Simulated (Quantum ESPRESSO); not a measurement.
# SnS₂: electron bands

A single layer of SnS₂ with a hexagonal cell, 3.0 Å from its lowest to its highest nuclei; a = 3.705 Å in the plane. These bands were computed with PBE in Quantum ESPRESSO (a plane-wave cutoff of 1143 eV). Dots are the computed points. Zero is the top of the valence band.

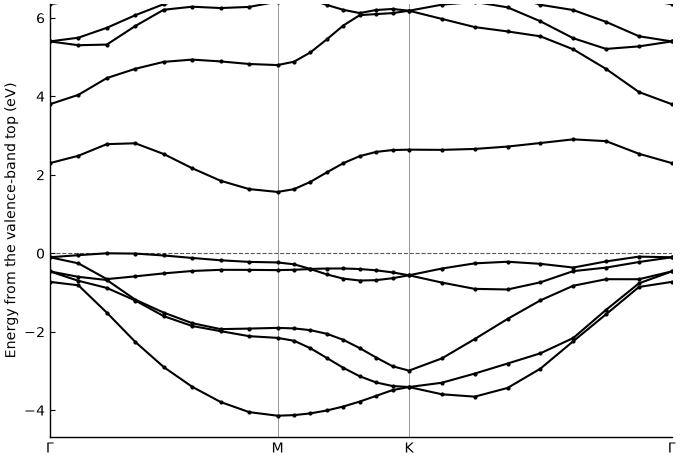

Along this path the valence-band top lies between Γ and M (about 25 % of the way from Γ) and the conduction-band bottom at M. That makes an indirect gap of 1.56 eV. Vertical transitions start at 1.80 eV, at M. The top valence bands (5 of them) reach down to −4.1 eV. PBE as a rule gives too small a gap, so the measured one is probably larger. Spin–orbit coupling is left out.

Wall times in the study that this comes from, which may hold more runs than are used here (Quantum ESPRESSO's pw.x, PBE, SnS2, 3 atoms, cutoff 84 Ry), all on 8 MPI ranks of Arm Neoverse N1, shared host:

| run | k-mesh | wall time |
| --- | --- | --- |
| SCF | 9×9×1 | 33 s |
| bands at fixed density | – | 16 s |

Each time is that of one step. Some steps read the files of earlier runs, which need not all be listed here.

[This study's Quantum ESPRESSO runs used version 7.5.]
